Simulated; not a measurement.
## Ir(110) / 2 × (2 Au(110), 2 Ir(110)) / Ir(110): do interface resistances add?

Aim: resistance against the number of bilayers, first Ir(110) / 2 × (2 Au(110), 2 Ir(110)) / Ir(110).

Program: an electronic-structure code. Level of theory: plane-wave DFT, PBE, PAW files; ballistic transport by layer matching (Landauer), zero bias; PAW set soft_1. Results are calculated unless marked as measured.

## (1) Starting point

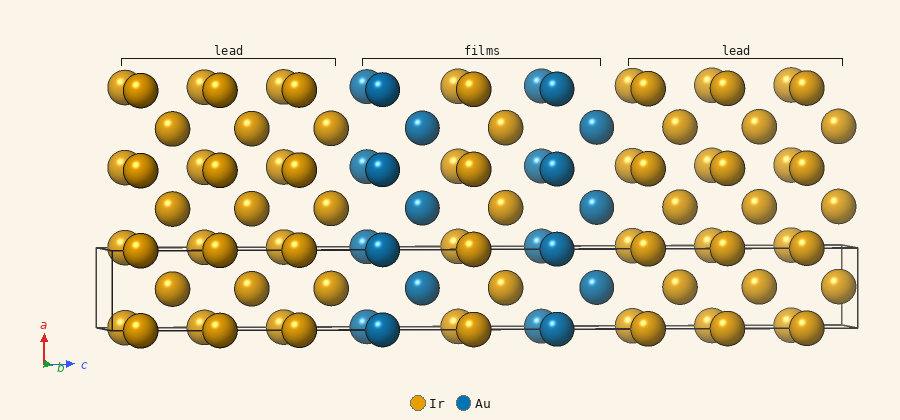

Start, viewed from the side, with the c axis across the page; iridium orange, gold blue. 3×1×1 cells are drawn. Some periodic images of atoms are drawn too.

The cell holds 18 atoms: 14 Ir and 4 Au. Cell: a = 2.715 Å, b = 3.839 Å, c = 25.511 Å, α = 90.0°, β = 90.0°, γ = 90.0°. It derives from Ir and Au. Regions: lead, 12 atoms (12 Ir); films, 6 atoms (4 Au and 2 Ir). The structure is stacked along c, and the current runs across the ab planes.

## (2) With 2 films

The film is laid into the lead at the lead's in-plane lattice, and the cell closes on the lead's own image. The mesh across the current, 26×20, is finer than the density's, because channels open and close sharply across the zone. Energies from -1 to 1 eV in steps of 0.036 eV cover the slope of the Fermi function at 300 K, so the program can form a conductance.

input.yaml

```yaml
crystal:
  lattice:
    - [2.7148657757, 0.0, 0.0]
    - [0.0, 3.8394, 0.0]
    - [0.0, 0.0, 25.5114950175]
  atoms:
    - { symbol: Ir, position: [0.0, 0.0, 0.0266043383] }
    - { symbol: Ir, position: [0.5, 0.5, 0.0798130149] }
    - { symbol: Ir, position: [0.0, 0.0, 0.1330216915] }
    - { symbol: Ir, position: [0.5, 0.5, 0.1862303681] }
    - { symbol: Ir, position: [0.0, 0.0, 0.2394390447] }
    - { symbol: Ir, position: [0.5, 0.5, 0.2926477213] }
    - { symbol: Au, position: [0.0, 0.0, 0.3511368755] }
    - { symbol: Au, position: [0.5, 0.5, 0.4149065074] }
    - { symbol: Ir, position: [0.0, 0.0, 0.4733956617] }
    - { symbol: Ir, position: [0.5, 0.5, 0.5266043383] }
    - { symbol: Au, position: [0.0, 0.0, 0.5850934926] }
    - { symbol: Au, position: [0.5, 0.5, 0.6488631245] }
    - { symbol: Ir, position: [0.0, 0.0, 0.7073522787] }
    - { symbol: Ir, position: [0.5, 0.5, 0.7605609553] }
    - { symbol: Ir, position: [0.0, 0.0, 0.8137696319] }
    - { symbol: Ir, position: [0.5, 0.5, 0.8669783085] }
    - { symbol: Ir, position: [0.0, 0.0, 0.9201869851] }
    - { symbol: Ir, position: [0.5, 0.5, 0.9733956617] }
kpoints:
  mp_grid: { grid: [14, 10, 1] }
hamiltonian:
  xc: pbe
  pseudopotentials: { kind: paw, paw: { folder: soft_1 } }
scf:
  occupations: { method: fermi_dirac, width: 0.1 }
output:
  transmission: { leads: [[0, 1]], kmesh: [26, 20], e_range: [-1.0, 1.0], de: 0.036 }
  write_potential: true
  write_density: true
  volumetric_format: npy
  elf: true
```

The run is started by

```console
$ dft run input.yaml --threads 4 --pin off --max-ram 8192MiB --backend cpu --events-out ev --progress --plain --runs-dir out
```

Numbers of over 12 decimals in the logs are rounded to 6 here.

Log:

```text
Engine: dft, aarch64-unknown-linux-gnu
Pseudopotentials: kind: paw
Pseudopotential: Ir, paw, valence charge 17, recommended cutoff 420 eV (normal), soft_1/Ir.paw
Pseudopotential: Au, paw, valence charge 19, recommended cutoff 420 eV (normal), soft_1/Au.paw
Functional definition: PBE
  parameter kappa = 0.804
  parameter beta = 0.066725
  exchange = pbe_x(kappa = kappa, mu = beta*pi^2/3)
  correlation = pbe_c(beta = beta)
Crystal: 18 atoms, lattice volume = 265.918 Å³
Basis set: ecut = 420 eV, 5221 PW (Γ)
Bands: 189, of which v1, the nominal top of the filled ones, is band 157 counted from 1 (156 counted from 0)
Symmetry: 8 space group operations
Space group: Pmmn (ITA 59), of the structure as read, at distance tolerance 6.4e-5 Å
k-points: 48 of 140
Non-local potential: Ir, projectors of the file, l = 0: 3, l = 1: 2, l = 2: 2, l = 3: 1
Non-local potential: Au, projectors of the file, l = 0: 3, l = 1: 2, l = 2: 2, l = 3: 1
PAW form: soft (Blöchl's): semilocal exchange-correlation on the pseudo side does not see the compensation charge
PAW one-centre angular grid: Ir, 590 points (default); XC on 64 Gauss nodes
PAW one-centre angular grid: Au, 590 points (default); XC on 64 Gauss nodes
Initial density: superposition of atomic densities (chi_scale 0.1, normalization cell, long waves of neutral atoms (reshape's long-wave potential 13.90 eV rms, cloud 2.77 Å wide))
Initial wavefunctions: pseudopotential atomic-orbital guess
Functional: x = pbe(κ = 0.804, μ = 0.219515), c = pbe(β = 0.066725)
SCF iter   1: F=—  HF=-219768.432010 eV  |F-HF|=—  |Δ(HF+E_count)|=         —  Δρ=3.27e-1  dr2=4.45e3  ethr=3.10e-3  ⟨swp⟩=5.6  Hψ=30650  notcnv=0  defer=170
preconditioner: auto → Kerker (q_TF=auto, 2.805 Å⁻¹)  [metal: Δε(μ)=0.013 eV  Ē_g=8.078 eV  σ=0.100 eV  W_gap=0.03  n_scr=86 (ndim 8)  ℏωp=29.7 eV  f_vac=0.000  D(μ)=16.20/eV (n_scr^D=180)]
SCF iter   2: F=—  HF=-219731.386401 eV  |F-HF|=—  |Δ(HF+E_count)|=    3.70e1  Δρ=1.40e-1  dr2=9.10e2  ethr=3.10e-3  ⟨swp⟩=2.9  Hψ=18627  notcnv=0  defer=446
SCF iter   3: F=—  HF=-219720.660750 eV  |F-HF|=—  |Δ(HF+E_count)|=    1.07e1  Δρ=3.79e-2  dr2=1.54e2  ethr=3.10e-3  ⟨swp⟩=3.0  Hψ=14866  notcnv=0  defer=454
SCF iter   4: F=—  HF=-219718.949325 eV  |F-HF|=—  |Δ(HF+E_count)|=    1.71e0  Δρ=2.36e-2  dr2=7.49e1  ethr=3.10e-3  ⟨swp⟩=2.1  Hψ=10368  notcnv=0  defer=465
SCF iter   5: F=—  HF=-219718.183071 eV  |F-HF|=—  |Δ(HF+E_count)|=   7.66e-1  Δρ=1.51e-2  dr2=2.84e1  ethr=3.10e-3  ⟨swp⟩=2.0  Hψ=9508  notcnv=0  defer=465
SCF iter   6: F=—  HF=-219717.918367 eV  |F-HF|=—  |Δ(HF+E_count)|=   2.65e-1  Δρ=8.32e-3  dr2=8.15e0  ethr=3.10e-3  ⟨swp⟩=1.4  Hψ=9784  notcnv=0  defer=462
SCF iter   7: F=—  HF=-219717.834519 eV  |F-HF|=—  |Δ(HF+E_count)|=   8.38e-2  Δρ=2.75e-3  dr2=1.09e0  ethr=2.60e-3  ⟨swp⟩=1.1  Hψ=9263  notcnv=0  defer=462
SCF iter   8: F=—  HF=-219717.823683 eV  |F-HF|=—  |Δ(HF+E_count)|=   1.08e-2  Δρ=6.42e-4  dr2=3.32e-2  ethr=3.46e-4  ⟨swp⟩=1.2  Hψ=8798  notcnv=0  defer=469
SCF iter   9: F=—  HF=-219717.823550 eV  |F-HF|=—  |Δ(HF+E_count)|=   1.33e-4  Δρ=1.21e-4  dr2=2.96e-4  ethr=1.06e-5  ⟨swp⟩=1.0  Hψ=9038  notcnv=0  defer=469
SCF iter  10: F=—  HF=-219717.823577 eV  |F-HF|=—  |Δ(HF+E_count)|=   2.70e-5  Δρ=4.92e-5  dr2=6.48e-5  ethr=9.42e-8  ⟨swp⟩=1.6  Hψ=9376  notcnv=0  defer=469
SCF iter  11: F=—  HF=-219717.822817 eV  |F-HF|=—  |Δ(HF+E_count)|=   7.60e-4  Δρ=1.08e-5  dr2=2.39e-6  ethr=2.06e-8  ⟨swp⟩=1.0  Hψ=8811  notcnv=0  defer=469
SCF iter  12: F=—  HF=-219717.822817 eV  |F-HF|=—  |Δ(HF+E_count)|=   1.99e-8  Δρ=3.19e-6  dr2=3.96e-7  ethr=7.61e-10  ⟨swp⟩=1.5  Hψ=8827  notcnv=0  defer=469
SCF iter  13: F=-219717.822817 eV  HF=-219717.822817 eV  |F-HF|=2.42e-8  |Δ(HF+E_count)|=   3.58e-9  Δρ=9.30e-7  dr2=2.55e-8  ethr=3.18e-11  ⟨swp⟩=10.1  Hψ=25494  notcnv=0
SCF 1 converged in 13 iterations: F = -219717.822817 eV  dr2 = 2.55e-8
  greatest PAW one-centre occupation: 1.000 electrons in one spin orbital (limit 2), on the Au atom at site 10 (counted from 0), in its partial waves of l = 0
transmission: 804 of 8008 steps passed
transmission: 1604 of 8008 steps passed
[...]
transmission: 8008 of 8008 steps passed
SCF converged after 13 iterations
Free energy (F): -219717.822817 eV
Harris-Foulkes:  -219717.822817 eV  (|F-HF|=2.42e-8)
Internal energy: -219717.245600 eV  (E = F + TS)
E sigma→0 (E₀):  -219717.534208 eV
Entropy (-TS):   -0.577217 eV (-32.068 meV/atom)
Fermi energy:    24.445464 eV
--- Per-component energies (eV) ---
  E_band       = -2004.997599
  E_kinetic    = 9881.455138
  E_local      = -22515.237517  (includes V_loc(G=0)·N_el)
  E_nonlocal   = 3049.360611
  E_hartree    = 8867.650149
  E_xc         = -4090.035175
  E_vxc        = -4647.148133  (∫ρ·V_xc dr)
  E_paw        = -168637.186531  (= ΣΔE_a)
  E_vpaw       = -5508.737463  (= ΣTr[D̂ρ^β])
  E_aug_tail   = 0.011467  (compensation charges beyond the density's cutoff)
  E_ewald      = -46273.263743
  E_smearing   = -0.577217  (= −TS)
  E_closure    = 0.000000  (closes the sum)
  Σ components = -219717.822817   (vs F -219717.822817, Δ=0.00e0)
--- Band table (eV; the first three rows and the last of 48) ---
  k-point 0: bands = [... 153 lower, 23.5912, 23.6903, 23.7380, 24.0854, 24.1325, 24.1377, 24.3134, 24.4089, ... 28 higher]
  k-point 1: bands = [... 153 lower, 23.5143, 23.5388, 23.8493, 24.0397, 24.0917, 24.1346, 24.4464, 24.4573, ... 28 higher]
  k-point 2: bands = [... 153 lower, 23.5302, 23.8024, 23.8682, 23.8790, 23.9485, 24.1761, 24.3535, 24.3716, ... 28 higher]
  k-point 47: bands = [... 153 lower, 25.1437, 25.2150, 25.2150, 25.2910, 25.2910, 25.3507, 25.3507, 25.3889, ... 28 higher]
--- Transmission ---
  basis      : 93 plane waves across, 52 finite elements along
  points     : 154, standing for a mesh of 26 x 20
  filling    : by the input's occupations and mesh, since the crystals that have channels conduct as metals do. If one of these is a semiconductor, that mesh has misplaced its level
  energies   : 56 from -1.000000 to 0.980000 eV about the Fermi level, 0.036000 eV apart; the leads are filled to 0.000000 eV, and channels, transmission and decay are at 0.008000 eV
  crystal 0  : Ir2, at the sites [0, 1], period 2.7149 Å, over 16.29 Å; its Hamiltonian steps by up to 39.5 meV: too much for a lead, lay more layers or, if its atoms are ordered, name the step of that order
    offset         : up to 0.0000 Å between an atom of the period and one for which it stands
    filled         : 4.4 meV over the level at which it is neutral
    channels       : 2.765385e0 a spin
    conductance    : 2.0468e15 S/m² at 300 K; may be off by some 0.0 % by where its bands' edges are placed, 4.4 % from the k-mesh, 0.1 % from the distance to neutral
    slowest decay  : 0.0206 /Å at (0.5000, 0.2500)
  junction   : crystal 0 to crystal 0, 0.00 to 22.80 Å
    transmission   : 8.446921e-1 a spin
    conductance    : 6.1924e14 S/m² at 300 K (5.9597e14 on every other point, 6.2726e14 on every other energy)
    error estimate : 1.3 % from the energy spacing and 0.1 % from band edges of the leads and from resonances (wavevectors taken as independent; lower de), 6.2 % from the k-mesh, 7251.8 % from the steps of its leads' Hamiltonians or their offsets (lay more layers), 0.1 % from the distance to neutral
    resistance     : 1.1264e-3 Ω µm² beyond half of each lead's own
```

Wall time 11 min (4 threads of Arm Neoverse V1, shared host); peak memory 2.2 GiB; 42 min of CPU time.

This step gave:

| Item | Value |
| --- | --- |
| free energy | -219717.8228 eV |
| energy at zero smearing | -219717.5342 eV |
| Fermi energy | 24.45 eV |
| cell area | 10.42 Å² |
| step of the lead's potential | 39.5 meV |
| ballistic conductance of the lead | 2.05e15 S/m² |
| estimated errors of the lead's conductance | 0, 4.4, 0.1 % (band edges, k-mesh, distance from neutral) |
| lead conductance per cell | 2.754 G₀ |
| conductance of the junction | 6.19e14 S/m² |
| junction conductance per cell | 0.8331 G₀ |
| estimated errors of the junction's conductance | 1.3, 0.1, 6.2, 7252, 0.1 % (energy step, band edges, k-mesh, leads' steps, distance from neutral) |
| area resistance that the stack adds (contact term taken off, spin by spin) | 1.126 fΩ m² |

Per spin. The transmission, zone mean by energy, zero at the Fermi level:

```csv
energy (eV),"transmission, zone mean"
-1.000,0.801
-0.892,0.804
-0.784,0.814
-0.640,0.919
-0.532,0.920
-0.496,0.937
-0.424,0.903
-0.316,0.844
-0.172,0.803
-0.064,0.821
-0.028,0.846
0.008,0.845
0.044,0.821
0.152,0.758
0.296,0.748
0.404,0.747
0.512,0.737
0.620,0.719
0.764,0.714
0.872,0.725
0.980,0.785
```

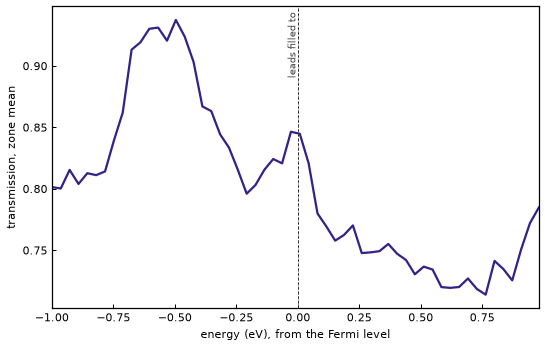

Transmission, zone mean, plotted against energy.

Per spin. Table of open channels, zone mean, lead by energy, zero at the Fermi level:

```csv
energy (eV),"open channels, zone mean, lead"
-1.000,2.53
-0.892,2.54
-0.784,2.47
-0.640,2.49
-0.532,2.57
-0.424,2.56
-0.316,2.62
-0.172,2.65
-0.064,2.70
0.008,2.77
0.044,2.80
0.152,2.77
0.296,3.00
0.404,3.1
0.512,3.11
0.620,3.29
0.764,3.21
0.872,2.91
0.980,2.51
```

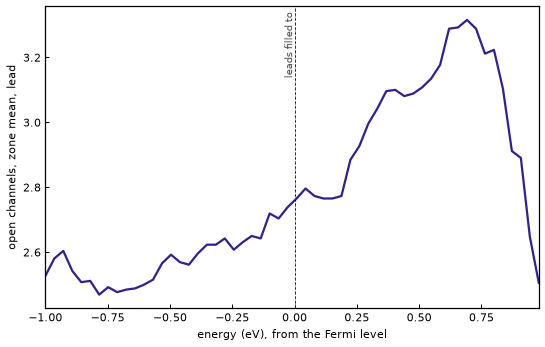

Open channels, zone mean, lead against energy.

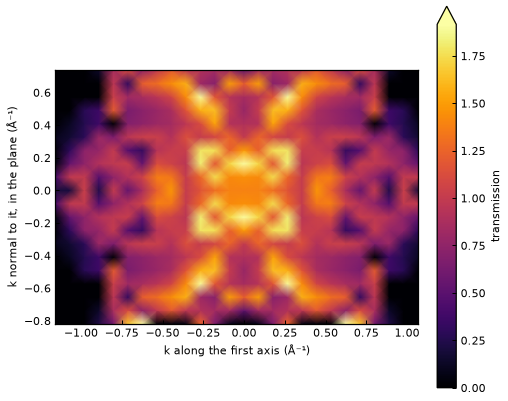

Transmission over k1 and k2. At 0.0080 eV from the Fermi level.

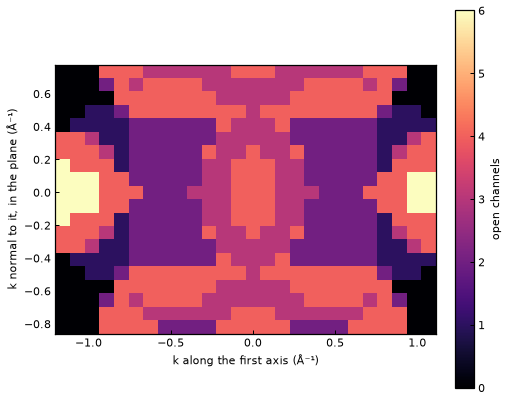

Open channels over k1 and k2. At 0.0080 eV from the Fermi level.

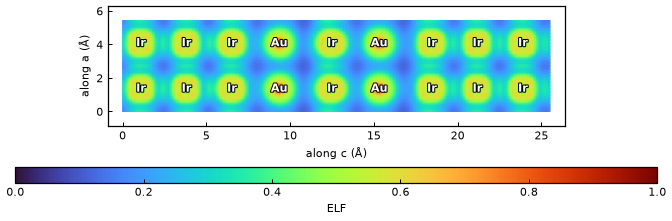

ELF in the ca plane at fractional y = 0.000, with atoms of Ir and Au within 0.2 Å of it. It is the smooth field of the valence electrons, not physical close to the nuclei. The map starts off the cell's origin, so that atoms lie inside it.

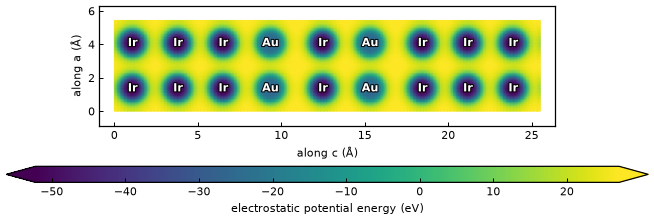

Electrostatic potential energy in the ca plane at fractional y = 0.000, with atoms of Ir and Au within 0.2 Å of it. With pseudopotentials it is smooth inside the atoms' cores, unlike the true potential. The map starts off the cell's origin, so that atoms lie inside it.

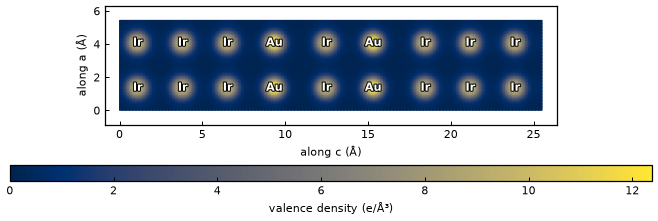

Valence density in the ca plane at fractional y = 0.000, with atoms of Ir and Au within 0.2 Å of it. It is the smooth field of the valence electrons, not physical close to the nuclei. The map starts off the cell's origin, so that atoms lie inside it.

The lead's potential steps by 40 meV from period to period, which the log calls too much for a lead. The program estimates the junction's conductance to 6.2 % from the k-mesh, 0.1 % from the leads' distance from neutral and 7252 % from their steps; more lead layers would test the latter.

By hand: 1/G − 1/G_lead = 1/0.6192 − 1/2.047 = 1.13 fΩ m² with G in 10¹⁵ S/m².

## (3) With 3 films, bilayers 3

The stack now holds 3 films; the k-mesh follows the cell, and the energies span -0.27 to 0.27 eV.

System of this step: Ir(110) / 3 × (2 Au(110), 2 Ir(110)) / Ir(110). The cell holds 22 atoms: 16 Ir and 6 Au. Cell: a = 2.715 Å, b = 3.839 Å, c = 31.480 Å, α = 90.0°, β = 90.0°, γ = 90.0°. It derives from Ir and Au. Regions: lead, 12 atoms (12 Ir); films, 10 atoms (6 Au and 4 Ir). The structure is stacked along c, and the current runs across the ab planes.

input.yaml

```yaml
crystal:
  lattice:
    - [2.7148657757, 0.0, 0.0]
    - [0.0, 3.8394, 0.0]
    - [0.0, 0.0, 31.480078087]
  atoms:
    - { symbol: Ir, position: [0.0, 0.0, 0.0215601893] }
    - { symbol: Ir, position: [0.5, 0.5, 0.064680568] }
    - { symbol: Ir, position: [0.0, 0.0, 0.1078009467] }
    - { symbol: Ir, position: [0.5, 0.5, 0.1509213254] }
    - { symbol: Ir, position: [0.0, 0.0, 0.194041704] }
    - { symbol: Ir, position: [0.5, 0.5, 0.2371620827] }
    - { symbol: Au, position: [0.0, 0.0, 0.2845617672] }
    - { symbol: Au, position: [0.5, 0.5, 0.3362407574] }
    - { symbol: Ir, position: [0.0, 0.0, 0.3836404418] }
    - { symbol: Ir, position: [0.5, 0.5, 0.4267608205] }
    - { symbol: Au, position: [0.0, 0.0, 0.4741605049] }
    - { symbol: Au, position: [0.5, 0.5, 0.5258394951] }
    - { symbol: Ir, position: [0.0, 0.0, 0.5732391795] }
    - { symbol: Ir, position: [0.5, 0.5, 0.6163595582] }
    - { symbol: Au, position: [0.0, 0.0, 0.6637592426] }
    - { symbol: Au, position: [0.5, 0.5, 0.7154382328] }
    - { symbol: Ir, position: [0.0, 0.0, 0.7628379173] }
    - { symbol: Ir, position: [0.5, 0.5, 0.805958296] }
    - { symbol: Ir, position: [0.0, 0.0, 0.8490786746] }
    - { symbol: Ir, position: [0.5, 0.5, 0.8921990533] }
    - { symbol: Ir, position: [0.0, 0.0, 0.935319432] }
    - { symbol: Ir, position: [0.5, 0.5, 0.9784398107] }
kpoints:
  mp_grid: { grid: [14, 10, 1] }
hamiltonian:
  xc: pbe
  pseudopotentials: { kind: paw, paw: { folder: soft_1 } }
scf:
  occupations: { method: fermi_dirac, width: 0.1 }
output:
  transmission:
    leads: [[0, 1]]
    kmesh: [26, 20]
    e_range: [-0.27, 0.27]
    de: 0.036
  write_potential: true
  write_density: true
  volumetric_format: npy
```

Log:

```text
[...]
Crystal: 22 atoms, lattice volume = 328.131 Å³
Basis set: ecut = 420 eV, 6429 PW (Γ)
Bands: 232, of which v1, the nominal top of the filled ones, is band 193 counted from 1 (192 counted from 0)
Symmetry: 8 space group operations
[...]
k-points: 48 of 140
[...]
--- Transmission ---
  basis      : 93 plane waves across, 56 finite elements along
  points     : 154, standing for a mesh of 26 x 20
[...]
filled         : 2.2 meV under the level at which it is neutral
    channels       : 2.757692e0 a spin
[...]
slowest decay  : 0.0132 /Å at (0.5000, 0.2500)
  junction   : crystal 0 to crystal 0, 0.00 to 28.77 Å
    transmission   : 7.257181e-1 a spin
[...]
resistance     : 1.3621e-3 Ω µm² beyond half of each lead's own
[key lines of the parts left out:]
SCF converged after 14 iterations
Free energy (F): -269892.500646 eV
Fermi energy:    24.147154 eV
```

Run time: 7.4 min. Hardware: 4 threads; peak memory 3.2 GiB.

This step gave:

```yaml
free_energy: -269892.5006 eV
energy_at_zero_smearing: -269892.1462 eV
fermi_energy: 24.15 eV
step_of_the_lead_s_potential: 39.6 meV
ballistic_conductance_of_the_lead: 2.04e15 S/m²
estimated_errors_of_the_lead_s_conductance: 0, 4.4, 0 % (band edges, k-mesh, distance from neutral)
lead_conductance_per_cell: 2.750 G₀
conductance_of_the_junction: 5.40e14 S/m²
junction_conductance_per_cell: 0.7266 G₀
estimated_errors_of_the_junction_s_conductance: 0.6, 0.1, 7.2, 108.4, 0.1 % (energy step, band edges, k-mesh, leads' steps, distance from neutral)
area_resistance_that_the_stack_adds_contact_term_taken_off_spin_by_spin: 1.362 fΩ m²
```

Per spin. Table of transmission, zone mean by energy, zero at the Fermi level:

```csv
energy (eV),"transmission, zone mean"
-0.270,0.714
-0.234,0.712
-0.198,0.723
-0.162,0.713
-0.126,0.706
-0.090,0.715
-0.054,0.741
-0.018,0.744
0.018,0.726
0.054,0.680
0.090,0.670
0.126,0.669
0.162,0.671
0.198,0.682
0.234,0.689
0.270,0.664
```

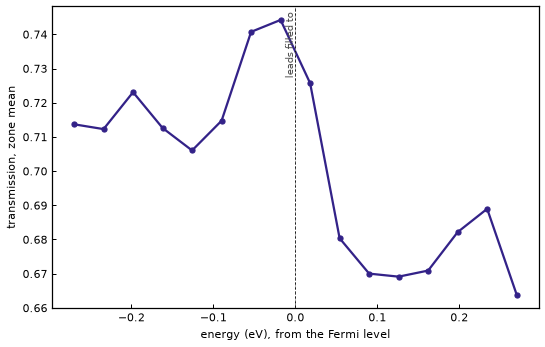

Transmission, zone mean against energy.

The conductance of the junction is 5.4e14 S/m², 13 % under the 6.2e14 S/m² of the last finished run, no more than the error estimates, leads' steps apart, of 6.2 and 7.2 % together. The estimate from the leads' steps, 108 %, is larger still.

(Part 1 of 2 ends here.)

[Logs are printed without paths, hosts, clocks, repeated set-up lines and the standing remarks that a program may print on its own settings, such as how far it seeks lower states.]

[Hosts, paths, dates, database ids (printed as entryN), source tags and the programs' standing remarks are cut or masked in the printed files.]
